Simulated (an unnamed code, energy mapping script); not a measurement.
# Spin model of LiTiO2 in the alpha-NaFeO2 structure from collinear orders, part 2 of 3

Aim: the exchange couplings of LiTiO2 in the alpha-NaFeO2 structure from the energies of a few collinear orders, and the ordering temperature that they give.

PBE with U = 3 eV on Ti d, ortho-atomic projectors; plane waves, U on orthogonalised atomic orbitals unless named otherwise, collinear spin, no spin–orbit coupling.

So far. Step 4 (Parallel start in cell A (8 atoms)): The run ends ferromagnetic.

## 5. Order 2: compensated +−, cell A of 8 atoms

This order reverses 4 of the 6 neighbours at 3.02 Å, 4 of the 6 neighbours at 5.10 Å and 0 of the 6 neighbours at 5.93 Å, counted for an average magnetic atom.

File input.yaml:

```yaml
crystal:
  lattice:
    - [1.510010433, -2.615414791, 0.0]
    - [1.510010433, 0.87180493, 4.793605412]
    - [-4.530031299, -2.615414791, 0.0]
  atoms:
    - { symbol: Li, position: [0.5, 0.0, 0.5] }
    - { symbol: Li, position: [0.0, 0.0, 0.0] }
    - { symbol: Ti, position: [0.5, 0.5, 0.0], spin: 1.0 }
    - { symbol: Ti, position: [0.0, 0.5, 0.5], spin: -1.0 }
    - { symbol: O, position: [0.5, 0.731908164, 0.743969388] }
    - { symbol: O, position: [0.0, 0.731908164, 0.243969388] }
    - { symbol: O, position: [0.5, 0.268091836, 0.256030612] }
    - { symbol: O, position: [0.0, 0.268091836, 0.756030612] }
magnetization:
  spin_polarized: true
kpoints:
  mp_grid: { grid: [9, 6, 5] }
hamiltonian:
  xc: pbe
  hubbard:
    sites:
      - { species: Ti, l: d, u_eff: 3.0 }
      - { site: 2, l: d, u_eff: 3.0, starting_ns: [{ spin: up, occupation_matrix: ti2_major }, { spin: down, occupation_matrix: ti2_minor }] }
      - { site: 3, l: d, u_eff: 3.0, starting_ns: [{ spin: up, occupation_matrix: ti2_minor }, { spin: down, occupation_matrix: ti2_major }] }
    projectors: ortho-atomic
    occupation_matrices:
      ti2_major:
        matrix:
          - [0.247, 0.157, -0.09, -0.104, 0.18]
          - [0.157, 0.417, -0.119, -0.149, 0.209]
          - [-0.09, -0.119, 0.28, 0.037, -0.149]
          - [-0.104, -0.149, 0.037, 0.263, -0.185]
          - [0.18, 0.209, -0.149, -0.185, 0.477]
      ti2_minor:
        matrix:
          - [0.096, 0.0, 0.0, 0.004, -0.007]
          - [0.0, 0.167, 0.005, 0.004, -0.061]
          - [0.0, 0.005, 0.173, -0.057, 0.004]
          - [0.004, 0.004, -0.057, 0.147, 0.001]
          - [-0.007, -0.061, 0.004, 0.001, 0.146]
scf:
  occupations: { method: fermi_dirac, width: 0.05 }
output:
  eigenvalues: true
  write_density: true
  write_potential: true
  elf: true
  volumetric_format: npy
```

The run is started by

```bash
> dft run input.yaml --threads 4 --pin off --max-ram 8192MiB --backend cpu --events-out ev --progress --plain --runs-dir out
```

Numbers of over 12 decimals in the logs are rounded to 6 here.

Output:

```text
[...]
Crystal: 8 atoms, lattice volume = 75.726 Å³
Basis set: ecut = 420 eV, 1465 PW (Γ)
Bands: 36, of which v1, the nominal top of the filled ones, is band 27 counted from 1 (26 counted from 0)
Symmetry: 2 space group operations
k-points: 136 of 270
[...]
Starting moments: Σ|m| = 2 μB on 2 of 8 sites
[...]
SCF iter   1: F=—  HF=-7684.534293 eV  |F-HF|=—  |Δ(HF+E_count)|=         —  Δρ=4.43e-2 (↑4.43e-2 ↓4.43e-2)  dr2=3.37e0  dr2_m=4.09e-1  M=0.000 μB ∫|m|=2.010 μB  β_m=0.30  ethr=3.10e-3  ⟨swp⟩=6.3  Hψ=19458  notcnv=0  defer=1
[...]
SCF iter  64: F=—  HF=-7684.555230 eV  |F-HF|=—  |Δ(HF+E_count)|=   1.07e-3  Δρ=7.59e-4 (↑7.59e-4 ↓7.59e-4)  dr2=2.76e-4  dr2_m=2.08e-4  M=0.000 μB ∫|m|=1.953 μB  ethr=5.08e-8  ⟨swp⟩=4.0  Hψ=21755  notcnv=0
[...]
iteration 64: the SCF's residuals had fallen too slowly under its mixing. It goes on by minimising its free energy, and can end on another state than longer mixing would; under `scf.algorithm: density_mixing` no SCF does so, but by `scf.convergence.dm_fallback`
SCF iter  65: F=—  HF=-7684.562393 eV  |F-HF|=—  |Δ(HF+E_count)|=   7.16e-3  Δρ=6.28e-4 (↑6.28e-4 ↓6.28e-4)  dr2=8.22e-4  dr2_m=7.64e-5  M=0.000 μB ∫|m|=1.959 μB  ethr=5.08e-8  ⟨swp⟩=4.8  Hψ=28118  notcnv=0
[...]
SCF iter  74: F=-7684.583070 eV  HF=-7684.583070 eV  |F-HF|=1.30e-9  |Δ(HF+E_count)|=  9.09e-13  Δρ=1.00e-6 (↑1.00e-6 ↓1.00e-6)  dr2=2.30e-9  dr2_m=1.16e-10  M=0.000 μB ∫|m|=1.974 μB  ethr=4.25e-12  ⟨swp⟩=1.0  Hψ=15667  notcnv=0
SCF 1 converged in 74 iterations: F = -7684.583070 eV  dr2 = 2.30e-9
[...]
WARN: hamiltonian.hubbard: on 2 of 4 specified blocks the occupation matrix of this SCF's result fails the test of the specified filling. At site 2 ↑ (sites count from 0 in the list of atoms of the cell that this SCF solves) the least filled combination of the orbitals specified full has occupation 0.522, and the fullest combination of the orbitals specified empty has occupation 0.559; the filling counts as kept wher [...]
SCF converged after 74 iterations
Magnetization: 0.0000 μB (27.0000 up, 27.0000 down)
Absolute magnetization: 1.9658 μB (∫|ρ↑−ρ↓|, with the PAW one-centre terms)
[...]
Per-site moments (μB) at R_I (Å): [(-0.000372107, 0.893491), (0.000372107, 0.893491), (0.684402, 0.852988), (-0.684402, 0.852988), (-0.00549229, 0.852988), (0.00549229, 0.852988), (-0.00549229, 0.852988), (0.00549229, 0.852988)]
Free energy (F): -7684.583070 eV
[...]
Internal energy: -7684.583070 eV  (E = F + TS)
E sigma→0 (E₀):  -7684.583070 eV
Entropy (-TS):   -0.000000 eV (-0.000 meV/atom)
Fermi energy:    11.194863 eV
[...]
--- Specified on-site occupations, and those of the state reported ---
  electrons in the specified blocks: 4.8260 specified, 4.8594 found
[...]
--- Band table (eV; the first three rows and the last of 272) ---
  k-point 0 ↑: bands = [... 23 lower, 7.8170, 7.8308, 7.8859, 9.9868, 12.3512, 12.6276, 12.8006, 13.6795, ... 5 higher]
  k-point 1 ↑: bands = [... 23 lower, 7.3414, 7.7238, 7.9247, 10.1398, 12.3960, 12.6826, 12.7975, 13.6028, ... 5 higher]
  k-point 2 ↑: bands = [... 23 lower, 7.4653, 7.5625, 7.8719, 10.3530, 12.4333, 12.6647, 12.9270, 13.4648, ... 5 higher]
  k-point 135 ↓: bands = [... 23 lower, 6.6122, 6.7307, 7.0585, 10.3398, 12.3532, 13.0138, 13.3714, 13.5483, ... 5 higher]
Occupation matrices written to <dir>
```

Run time: 2 min. Hardware: 4 threads of Arm Neoverse V2, shared host; peak memory 1.4 GiB.

Spin moment in the sphere by atom:

```
atom  spin moment in the sphere (μB)
 Li1                           0.000
 Li2                           0.000
 Ti3                           0.684
 Ti4                          -0.684
  O5                          -0.005
  O6                           0.005
  O7                          -0.005
  O8                           0.005
```

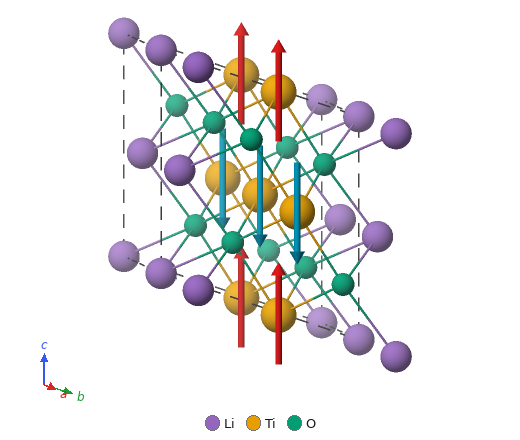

Spin moment in the sphere as arrows, the longest 0.684 μB. Up and down stand for the sign. Arrows give size and sign along the axis of quantisation, drawn up and down the page. The two directions have two colours. 2×1×1 cells are drawn. Some periodic images of atoms are drawn too.

The run ends antiferromagnetic, 8.90 meV a magnetic atom below the parallel order of its cell.

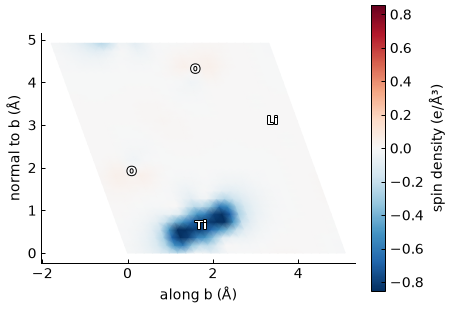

Spin density in the bc plane at fractional x = 0.000, with atoms of Li and Ti and O within 0.2 Å of it. The map starts off the cell's origin, so that atoms lie inside it.

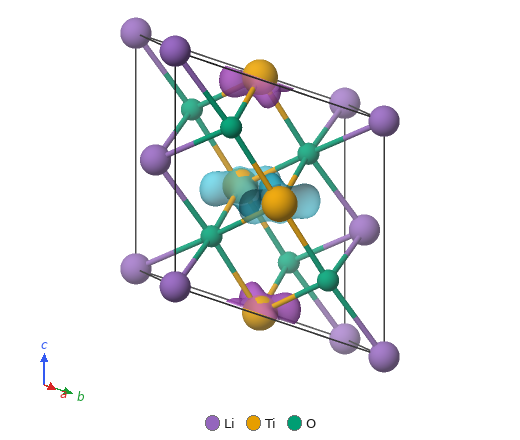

Surfaces of spin density = ±0.27 e/Å³, which hold about 50 % of the integral of its size. The two colours are the two signs.

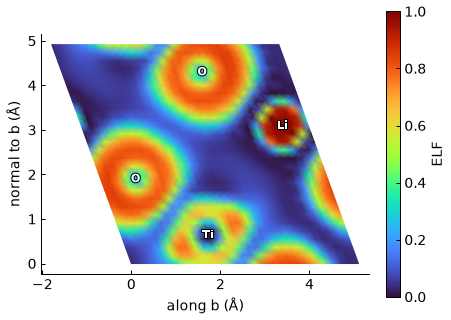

ELF in the bc plane at fractional x = 0.000, with atoms of Li and Ti and O within 0.2 Å of it. It is the smooth field of the valence electrons, not physical close to the nuclei. The map starts off the cell's origin, so that atoms lie inside it.

## 6. Order 3: parallel, cell B of 8 atoms

A new cell needs its own zero of energy.

This run holds the same structure in another cell (b 5.101 → 3.020 Å, c 5.231 → 9.744 Å, α 110.0 → 81.1°, β 90.0 → 81.1°, γ 90.0 → 60.0°).

File input.yaml:

```yaml
crystal:
  lattice:
    - [1.510010433, -2.615414791, 0.0]
    - [3.020020866, 0.0, 0.0]
    - [1.510010433, -0.871804931, 9.587210824]
  atoms:
    - { symbol: Li, position: [0.0, 0.0, 0.0] }
    - { symbol: Li, position: [0.5, 0.5, 0.5] }
    - { symbol: Ti, position: [0.75, 0.75, 0.75], spin: 1.0 }
    - { symbol: Ti, position: [0.25, 0.25, 0.25], spin: 1.0 }
    - { symbol: O, position: [0.878015306, 0.878015306, 0.365954082] }
    - { symbol: O, position: [0.378015306, 0.378015306, 0.865954082] }
    - { symbol: O, position: [0.621984694, 0.621984694, 0.134045918] }
    - { symbol: O, position: [0.121984694, 0.121984694, 0.634045918] }
magnetization:
  spin_polarized: true
kpoints:
  mp_grid: { grid: [10, 10, 10] }
hamiltonian:
  xc: pbe
  hubbard:
    sites:
      - { species: Ti, l: d, u_eff: 3.0 }
      - { site: 2, l: d, u_eff: 3.0, starting_ns: [{ spin: up, occupation_matrix: ti2_major }, { spin: down, occupation_matrix: ti2_minor }] }
      - { site: 3, l: d, u_eff: 3.0, starting_ns: [{ spin: up, occupation_matrix: ti2_major }, { spin: down, occupation_matrix: ti2_minor }] }
    projectors: ortho-atomic
    occupation_matrices:
      ti2_major:
        matrix:
          - [0.247, 0.157, -0.09, -0.104, 0.18]
          - [0.157, 0.417, -0.119, -0.149, 0.209]
          - [-0.09, -0.119, 0.28, 0.037, -0.149]
          - [-0.104, -0.149, 0.037, 0.263, -0.185]
          - [0.18, 0.209, -0.149, -0.185, 0.477]
      ti2_minor:
        matrix:
          - [0.096, 0.0, 0.0, 0.004, -0.007]
          - [0.0, 0.167, 0.005, 0.004, -0.061]
          - [0.0, 0.005, 0.173, -0.057, 0.004]
          - [0.004, 0.004, -0.057, 0.147, 0.001]
          - [-0.007, -0.061, 0.004, 0.001, 0.146]
scf:
  occupations: { method: fermi_dirac, width: 0.05 }
output:
  eigenvalues: true
```

Output:

```text
[...]
Crystal: 8 atoms, lattice volume = 75.726 Å³
Basis set: ecut = 420 eV, 1443 PW (Γ)
Bands: 36, of which v1, the nominal top of the filled ones, is band 27 counted from 1 (26 counted from 0)
Symmetry: 4 space group operations
k-points: 504 of 1000
[...]
Starting moments: Σ|m| = 2 μB on 2 of 8 sites
[...]
k-point 0 ↑: bands = [... 23 lower, 7.8289, 7.8716, 7.9035, 9.7902, 9.8286, 12.0342, 12.0367, 12.6701, ... 5 higher]
  k-point 1 ↑: bands = [... 23 lower, 7.8243, 7.8693, 7.8741, 9.7918, 9.8280, 12.0343, 12.0367, 12.6746, ... 5 higher]
  k-point 2 ↑: bands = [... 23 lower, 7.7836, 7.8280, 7.8622, 9.7960, 9.8263, 12.0347, 12.0367, 12.6879, ... 5 higher]
  k-point 503 ↓: bands = [... 23 lower, 7.0070, 7.0164, 7.0164, 12.2967, 12.2967, 14.0821, 14.0821, 14.9276, ... 5 higher]
Occupation matrices written to <dir>
[key lines of the parts left out:]
SCF converged after 15 iterations
Magnetization: 2.0000 μB (28.0000 up, 26.0000 down)
Free energy (F): -7684.565468 eV
Fermi energy:    11.442260 eV
```

It took 62 s on 4 threads; peak memory 2.3 GiB; 4 min of CPU time.

The run ends ferromagnetic. For each magnetic atom its energy differs from the parallel run of the first cell by -0.10 meV, an error that one common reference would have brought in.

## 7. Order 4: compensated +−, cell B of 8 atoms

This order reverses 0 of the 6 neighbours at 3.02 Å, 6 of the 6 neighbours at 5.10 Å and 6 of the 6 neighbours at 5.93 Å, counted for an average magnetic atom.

input.yaml, as its differences from that of step 6:

```diff
@@ -9,3 +9,3 @@
     - { symbol: Ti, position: [0.75, 0.75, 0.75], spin: 1.0 }
-    - { symbol: Ti, position: [0.25, 0.25, 0.25], spin: 1.0 }
+    - { symbol: Ti, position: [0.25, 0.25, 0.25], spin: -1.0 }
     - { symbol: O, position: [0.878015306, 0.878015306, 0.365954082] }
@@ -24,3 +24,3 @@
       - { site: 2, l: d, u_eff: 3.0, starting_ns: [{ spin: up, occupation_matrix: ti2_major }, { spin: down, occupation_matrix: ti2_minor }] }
-      - { site: 3, l: d, u_eff: 3.0, starting_ns: [{ spin: up, occupation_matrix: ti2_major }, { spin: down, occupation_matrix: ti2_minor }] }
+      - { site: 3, l: d, u_eff: 3.0, starting_ns: [{ spin: up, occupation_matrix: ti2_minor }, { spin: down, occupation_matrix: ti2_major }] }
     projectors: ortho-atomic
```

Output:

```text
[...]
Crystal: 8 atoms, lattice volume = 75.726 Å³
Basis set: ecut = 420 eV, 1443 PW (Γ)
Bands: 36, of which v1, the nominal top of the filled ones, is band 27 counted from 1 (26 counted from 0)
Symmetry: 2 space group operations
k-points: 504 of 1000
[...]
Starting moments: Σ|m| = 2 μB on 2 of 8 sites
[...]
k-point 1 ↑: bands = [... 23 lower, 7.8562, 7.8703, 7.8811, 9.8129, 12.0353, 12.7254, 12.7484, 13.3220, ... 5 higher]
  k-point 2 ↑: bands = [... 23 lower, 7.7950, 7.8499, 7.8632, 9.8140, 12.0355, 12.7257, 12.7527, 13.3208, ... 5 higher]
  k-point 503 ↓: bands = [... 23 lower, 6.9893, 6.9917, 7.0109, 10.5075, 12.2920, 12.3825, 13.4799, 14.0781, ... 5 higher]
Occupation matrices written to <dir>
[key lines of the parts left out:]
SCF converged after 15 iterations
Magnetization: 0.0000 μB (27.0000 up, 27.0000 down)
Free energy (F): -7684.568621 eV
Fermi energy:    11.436571 eV
```

It took 34 s on 4 threads; peak memory 2.1 GiB; 2.2 min of CPU time.

The run ends antiferromagnetic, 1.58 meV a magnetic atom below the parallel order of its cell.

## 8. Run 5 (parallel; cell C, 12 atoms)

The parallel order again, as the reference for this cell.

File input.yaml:

```yaml
crystal:
  lattice:
    - [-1.510010433, -0.87180493, -4.793605412]
    - [-4.530031299, -2.615414791, 0.0]
    - [-4.530031299, 2.615414791, 0.0]
  atoms:
    - { symbol: Li, position: [0.0, 0.666666667, 0.666666667] }
    - { symbol: Li, position: [0.0, 0.333333333, 0.333333333] }
    - { symbol: Li, position: [0.0, 0.0, 0.0] }
    - { symbol: Ti, position: [0.5, 0.166666667, 0.666666667], spin: 1.0 }
    - { symbol: Ti, position: [0.5, 0.833333333, 0.333333333], spin: 1.0 }
    - { symbol: Ti, position: [0.5, 0.5, 0.0], spin: 1.0 }
    - { symbol: O, position: [0.268091836, 0.910636055, 0.666666667] }
    - { symbol: O, position: [0.268091836, 0.577302721, 0.333333333] }
    - { symbol: O, position: [0.268091836, 0.243969388, 0.0] }
    - { symbol: O, position: [0.731908164, 0.422697279, 0.666666667] }
    - { symbol: O, position: [0.731908164, 0.089363945, 0.333333333] }
    - { symbol: O, position: [0.731908164, 0.756030612, 0.0] }
magnetization:
  spin_polarized: true
kpoints:
  mp_grid: { grid: [6, 6, 6] }
hamiltonian:
  xc: pbe
  hubbard:
    sites:
      - { species: Ti, l: d, u_eff: 3.0 }
      - { site: 3, l: d, u_eff: 3.0, starting_ns: [{ spin: up, occupation_matrix: ti2_major }, { spin: down, occupation_matrix: ti2_minor }] }
      - { site: 4, l: d, u_eff: 3.0, starting_ns: [{ spin: up, occupation_matrix: ti2_major }, { spin: down, occupation_matrix: ti2_minor }] }
      - { site: 5, l: d, u_eff: 3.0, starting_ns: [{ spin: up, occupation_matrix: ti2_major }, { spin: down, occupation_matrix: ti2_minor }] }
    projectors: ortho-atomic
    occupation_matrices:
      ti2_major:
        matrix:
          - [0.247, 0.157, -0.09, -0.104, 0.18]
          - [0.157, 0.417, -0.119, -0.149, 0.209]
          - [-0.09, -0.119, 0.28, 0.037, -0.149]
          - [-0.104, -0.149, 0.037, 0.263, -0.185]
          - [0.18, 0.209, -0.149, -0.185, 0.477]
      ti2_minor:
        matrix:
          - [0.096, 0.0, 0.0, 0.004, -0.007]
          - [0.0, 0.167, 0.005, 0.004, -0.061]
          - [0.0, 0.005, 0.173, -0.057, 0.004]
          - [0.004, 0.004, -0.057, 0.147, 0.001]
          - [-0.007, -0.061, 0.004, 0.001, 0.146]
scf:
  occupations: { method: fermi_dirac, width: 0.05 }
output:
  eigenvalues: true
```

Output:

```text
[...]
Crystal: 12 atoms, lattice volume = 113.588 Å³
Basis set: ecut = 420 eV, 2233 PW (Γ)
Bands: 54, of which v1, the nominal top of the filled ones, is band 41 counted from 1 (40 counted from 0)
Symmetry: 6 space group operations
k-points: 112 of 216
[...]
Starting moments: Σ|m| = 3 μB on 3 of 12 sites
[...]
k-point 1 ↑: bands = [... 37 lower, 7.6528, 7.9790, 9.9707, 10.4561, 10.8296, 12.1506, 12.5286, 12.5614, ... 9 higher]
  k-point 2 ↑: bands = [... 37 lower, 7.1607, 7.9260, 10.0789, 10.2911, 10.7747, 12.3656, 12.4126, 12.4964, ... 9 higher]
  k-point 111 ↓: bands = [... 37 lower, 7.5960, 7.5960, 12.0497, 12.9402, 12.9402, 13.2674, 13.2674, 14.0022, ... 9 higher]
Occupation matrices written to <dir>
[key lines of the parts left out:]
SCF converged after 15 iterations
Magnetization: 3.0000 μB (42.0000 up, 39.0000 down)
Free energy (F): -11526.848330 eV
Fermi energy:    11.441946 eV
```

The job ended after 35 s (4 threads; peak memory 1.3 GiB; 2.3 min of CPU time).

The run ends ferromagnetic. For each magnetic atom its energy differs from the parallel run of the first cell by -0.15 meV, an error that one common reference would have brought in.

## 9. Order 6: uncompensated ++−, cell C of 12 atoms

Reversing part of the moments probes the couplings between the two sets.

input.yaml, as its differences from that of step 8:

```diff
@@ -11,3 +11,3 @@
     - { symbol: Ti, position: [0.5, 0.833333333, 0.333333333], spin: 1.0 }
-    - { symbol: Ti, position: [0.5, 0.5, 0.0], spin: 1.0 }
+    - { symbol: Ti, position: [0.5, 0.5, 0.0], spin: -1.0 }
     - { symbol: O, position: [0.268091836, 0.910636055, 0.666666667] }
@@ -29,3 +29,3 @@
       - { site: 4, l: d, u_eff: 3.0, starting_ns: [{ spin: up, occupation_matrix: ti2_major }, { spin: down, occupation_matrix: ti2_minor }] }
-      - { site: 5, l: d, u_eff: 3.0, starting_ns: [{ spin: up, occupation_matrix: ti2_major }, { spin: down, occupation_matrix: ti2_minor }] }
+      - { site: 5, l: d, u_eff: 3.0, starting_ns: [{ spin: up, occupation_matrix: ti2_minor }, { spin: down, occupation_matrix: ti2_major }] }
     projectors: ortho-atomic
```

Output:

```text
Warning: crystal.symmetry: narrowed to the stabiliser of the occupation matrices — unitary ops 4 → 2; lowered by the specified shells (site 3, l: d), (site 4, l: d), (site 5, l: d); largest admitted image defect 2.2e-16, smallest excluded 3.2e-1 — at a splitting's scale: the group the occupation matrices' own texture admits
Engine: dft, aarch64-unknown-linux-gnu
Pseudopotentials: kind: paw
[...]
k-point 1 ↑: bands = [... 37 lower, 7.6859, 7.9363, 10.0114, 10.5801, 12.4298, 12.5137, 12.7855, 12.8922, ... 9 higher]
  k-point 2 ↑: bands = [... 37 lower, 7.3138, 7.8963, 10.0070, 10.5972, 12.4499, 12.4719, 12.7981, 12.8537, ... 9 higher]
  k-point 111 ↓: bands = [... 37 lower, 7.5502, 7.5757, 10.1766, 12.2310, 12.5078, 12.7830, 13.2637, 13.2643, ... 9 higher]
End of that report.
Error: SIGTERM received: cancelled by the caller after 11 completed passes of a stability check
[key lines of the parts left out:]
Magnetization: 1.0000 μB (41.0000 up, 40.0000 down)
Free energy (F): -11526.863837 eV
Fermi energy:    11.338672 eV
```

Elapsed: 9.7 min, on 4 threads; peak memory 3.6 GiB.

The run was stopped unfinished when the time set aside for it ran out, so what it printed is not taken as a result.

(Continued in part 3 of 3.)

[Logs and program files are shortened in this print: banners, set-up blocks, solver, clock and traceback lines can be left out without a mark of their own.]

[Logs are printed without paths, hosts, clocks, repeated set-up lines and the standing remarks that a program may print on its own settings, such as how far it seeks lower states.]

[Hosts, paths, dates, database ids (printed as entryN), source tags and the programs' standing remarks are cut or masked in the printed files.]

[Where a cell is said to come from a database of computed structures, the database is the Materials Project.]
